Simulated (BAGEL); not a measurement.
**UHF/3-21G (density fitting with qzvpp-jkfit) run of Si2NH5F (SMILES F[SiH2]N[SiH2])**

Aim: the vertical doublet–quartet gap of Si2NH5F at UHF/3-21G (density fitting with qzvpp-jkfit), from 2 runs. 

The results are computed with BAGEL 1.2.2.

### 1 The structure to begin with

Si2NH5F: 9 atoms, total charge 0, spin state doublet. SMILES: `F[SiH2]N[SiH2]`. Geometry: relaxed at PBE0-D4/def2-TZVP. This is one conformer, not always the lowest.

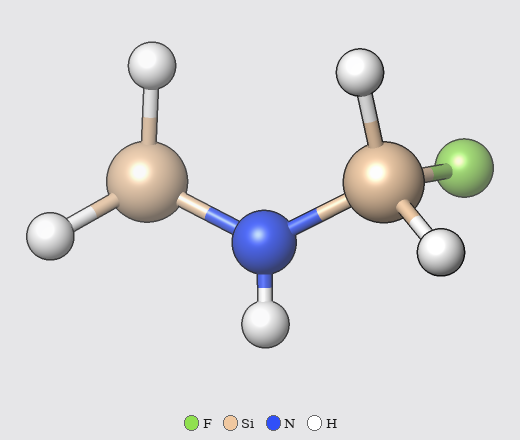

The structure, seen from a chosen angle (fluorine green, silicon light orange, nitrogen blue, hydrogen white).

### 2 A single-point energy at UHF/3-21G (density fitting with qzvpp-jkfit)

input.json reads:

```json
{ "bagel" : [

{
  "title" : "molecule",
  "basis" : "3-21g",
  "df_basis" : "qzvpp-jkfit",
  "angstrom" : true,
  "geometry" : [
    { "atom" : "F", "xyz" : [   -1.778200,    1.208900,   -1.181800 ] },
    { "atom" : "Si", "xyz" : [   -0.288000,    1.123600,   -0.604900 ] },
    { "atom" : "N", "xyz" : [    0.241500,   -0.491400,   -0.403000 ] },
    { "atom" : "Si", "xyz" : [    0.023600,   -1.533600,    0.967900 ] },
    { "atom" : "H", "xyz" : [    0.576300,    1.799100,   -1.598800 ] },
    { "atom" : "H", "xyz" : [   -0.302800,    1.779800,    0.718800 ] },
    { "atom" : "H", "xyz" : [    0.600400,   -0.942200,   -1.234500 ] },
    { "atom" : "H", "xyz" : [   -0.246300,   -0.650000,    2.136200 ] },
    { "atom" : "H", "xyz" : [    1.261800,   -2.340700,    1.182700 ] }
  ]
},
{
  "title" : "uhf",
  "nopen" : 1
},
{
  "title" : "print",
  "file" : "orbitals.molden",
  "orbitals" : true
}

]}
```

On the command line:

```console
BAGEL_NUM_THREADS=1 BAGEL input.json > input.out
```

Log:

```text
* using 1 threads per process

  ===============================================================
  ===============================================================

  *** Geometry ***

  { "atom" : "F", "xyz" : [     -3.360311,      2.284490,     -2.233278 ] },
  { "atom" : "Si", "xyz" : [     -0.544241,      2.123296,     -1.143095 ] },
  { "atom" : "N", "xyz" : [      0.456369,     -0.928611,     -0.761560 ] },
  { "atom" : "Si", "xyz" : [      0.044598,     -2.898084,      1.829066 ] },
  { "atom" : "H", "xyz" : [      1.089049,      3.399806,     -3.021294 ] },
  { "atom" : "H", "xyz" : [     -0.572209,      3.363335,      1.358335 ] },
  { "atom" : "H", "xyz" : [      1.134592,     -1.780500,     -2.332867 ] },
  { "atom" : "H", "xyz" : [     -0.465440,     -1.228322,      4.036833 ] },
  { "atom" : "H", "xyz" : [      2.384456,     -4.423282,      2.234979 ] },

  Number of auxiliary basis functions:      500

  Since a DF basis is specified, we compute 2- and 3-index integrals:
    o Being stored without compression. Storage requirement is 0.012 GB

  Number of basis functions:       54
  Number of electrons      :       49

    * METHOD: MOLECULE                             0.21

  *** Open-shell HF ***

  === Nuclear Repulsion ===
   217.0452515446

      * DIIS with orbital gradients will be used.

  === UHF iteration (3-21g) ===
      0       -730.66728490          0.04971864           0.10
      1       -730.77921405          0.02842859           0.09
      2       -730.80796875          0.01673511           0.11
      3       -730.82160350          0.00080664           0.09
      4       -730.82178585          0.00040336           0.09
      5       -730.82181899          0.00012289           0.09
      6       -730.82183512          0.00003174           0.09
      7       -730.82183795          0.00000995           0.09
      8       -730.82183860          0.00000514           0.09
      9       -730.82183879          0.00000252           0.09
     10       -730.82183883          0.00000106           0.10
     11       -730.82183884          0.00000051           0.09
     12       -730.82183884          0.00000016           0.09
     13       -730.82183884          0.00000007           0.09
     14       -730.82183884          0.00000003           0.09
     15       -730.82183884          0.00000002           0.09
     16       -730.82183884          0.00000001           0.09
    * SCF iteration converged.

    * S^2 (UHF) is 0.7526

    * Permanent dipole moment:
           (   -0.591063,     0.386012,     0.053158) a.u.

    * METHOD: UHF                                  1.72

    * METHOD: PRINT                                0.01

  ===============================================================
```

It took 2.1 s on 1 thread of Arm Neoverse V1, shared host; peak memory 0.089 GiB.

### 3 The quartet

job.json reads:

```json
{ "bagel": [

{
  "title": "molecule",
  "basis": "3-21g",
  "df_basis": "qzvpp-jkfit",
  "angstrom": "true",
  "geometry": [
    { "atom": "F", "xyz": [   -1.778200,    1.208900,   -1.181800 ] },
    { "atom": "Si", "xyz": [   -0.288000,    1.123600,   -0.604900 ] },
    { "atom": "N", "xyz": [    0.241500,   -0.491400,   -0.403000 ] },
    { "atom": "Si", "xyz": [    0.023600,   -1.533600,    0.967900 ] },
    { "atom": "H", "xyz": [    0.576300,    1.799100,   -1.598800 ] },
    { "atom": "H", "xyz": [   -0.302800,    1.779800,    0.718800 ] },
    { "atom": "H", "xyz": [    0.600400,   -0.942200,   -1.234500 ] },
    { "atom": "H", "xyz": [   -0.246300,   -0.650000,    2.136200 ] },
    { "atom": "H", "xyz": [    1.261800,   -2.340700,    1.182700 ] }
  ]
},
{
  "title": "uhf",
  "nopen": 3
},
{
  "title": "print",
  "file": "orbitals.molden",
  "orbitals": "true"
}

]}
```

On the command line:

```console
BAGEL_NUM_THREADS=1 BAGEL job.json > job.out
```

Log:

```text
* using 1 threads per process

  ===============================================================
  ===============================================================

  *** Geometry ***

  { "atom" : "F", "xyz" : [     -3.360311,      2.284490,     -2.233278 ] },
  { "atom" : "Si", "xyz" : [     -0.544241,      2.123296,     -1.143095 ] },
  { "atom" : "N", "xyz" : [      0.456369,     -0.928611,     -0.761560 ] },
  { "atom" : "Si", "xyz" : [      0.044598,     -2.898084,      1.829066 ] },
  { "atom" : "H", "xyz" : [      1.089049,      3.399806,     -3.021294 ] },
  { "atom" : "H", "xyz" : [     -0.572209,      3.363335,      1.358335 ] },
  { "atom" : "H", "xyz" : [      1.134592,     -1.780500,     -2.332867 ] },
  { "atom" : "H", "xyz" : [     -0.465440,     -1.228322,      4.036833 ] },
  { "atom" : "H", "xyz" : [      2.384456,     -4.423282,      2.234979 ] },

  Number of auxiliary basis functions:      500

  Since a DF basis is specified, we compute 2- and 3-index integrals:
    o Being stored without compression. Storage requirement is 0.012 GB

  Number of basis functions:       54
  Number of electrons      :       49

    * METHOD: MOLECULE                             0.20

  *** Open-shell HF ***

  === Nuclear Repulsion ===
   217.0452515446

      * DIIS with orbital gradients will be used.

  === UHF iteration (3-21g) ===
      0       -730.21242899          0.05322630           0.09
      1       -730.35759006          0.04408340           0.09
      2       -730.44705786          0.02975188           0.09
      3       -730.52383141          0.00768028           0.09
      4       -730.54492996          0.00563961           0.09
      5       -730.56429276          0.00302080           0.08
      6       -730.56752105          0.00177338           0.09
      7       -730.56963659          0.00097535           0.09
      8       -730.56982560          0.00070936           0.09
      9       -730.57004811          0.00024428           0.09
     10       -730.57008123          0.00012055           0.09
     11       -730.57008792          0.00006022           0.09
     12       -730.57009018          0.00002467           0.09
     13       -730.57009076          0.00001315           0.09
     14       -730.57009096          0.00000402           0.09
     15       -730.57009097          0.00000247           0.09
     16       -730.57009098          0.00000138           0.09
     17       -730.57009098          0.00000037           0.09
     18       -730.57009098          0.00000019           0.09
     19       -730.57009098          0.00000011           0.09
     20       -730.57009098          0.00000005           0.09
     21       -730.57009098          0.00000003           0.09
     22       -730.57009098          0.00000002           0.09
     23       -730.57009098          0.00000001           0.09
     24       -730.57009098          0.00000001           0.09
    * SCF iteration converged.

    * S^2 (UHF) is 3.7640

    * Permanent dipole moment:
           (   -0.780885,    -0.746699,     0.956825) a.u.

    * METHOD: UHF                                  2.37

    * METHOD: PRINT                                0.01

  ===============================================================
```

Run time: 2.7 s. Hardware: 1 thread of Arm Neoverse V1, shared host; peak memory 0.089 GiB.

### 4 Outcome

At UHF/3-21G (density fitting with qzvpp-jkfit):

```
                                        quantity          value
                           doublet: total energy  -730.82184 Eh
                          doublet: dipole moment         1.80 D
                                   doublet: ⟨S²⟩          0.753
                           quartet: total energy  -730.57009 Eh
                          quartet: dipole moment         3.67 D
                                   quartet: ⟨S²⟩          3.764
vertical energy of the quartet above the doublet       6.850 eV
```

In words: At this shape the quartet lies 6.85 eV (661 kJ/mol) above the doublet.
